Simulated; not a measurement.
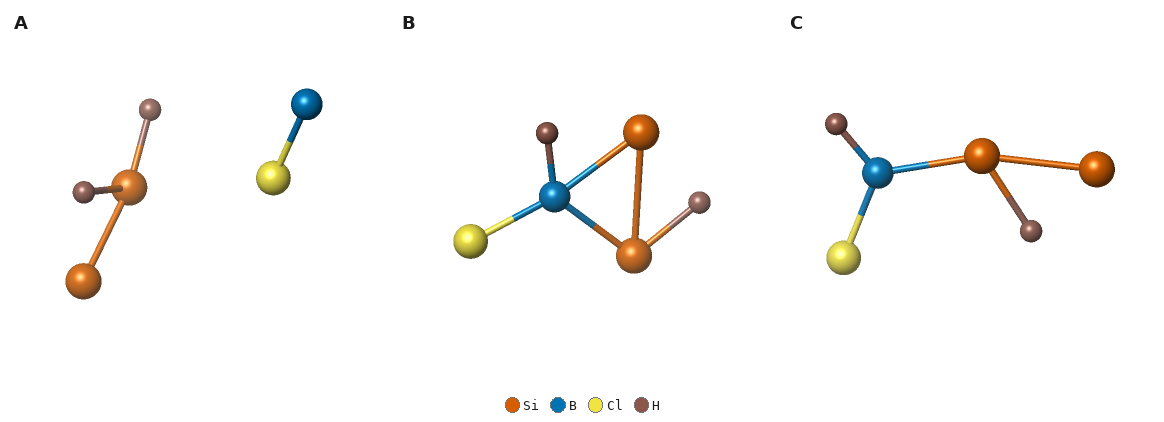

3 stationary structures of one formula. Geometries: PBE-D4/def2-SVP. Electronic energies: PBE-D4/def2-SVP, without zero-point energy. No frequency run is at hand to confirm each as a minimum.

**Rank them by energy, lowest first.**

B is lowest (Cs); C lies 0.364 eV above it, A lies 3.701 eV above it (C1).

Cost: 3 timed runs behind this (inputs of 6 atoms) took 39 to 69 s of wall time each, on 2 threads of Arm Neoverse V1. The hosts were shared with other jobs. The program was a development build.
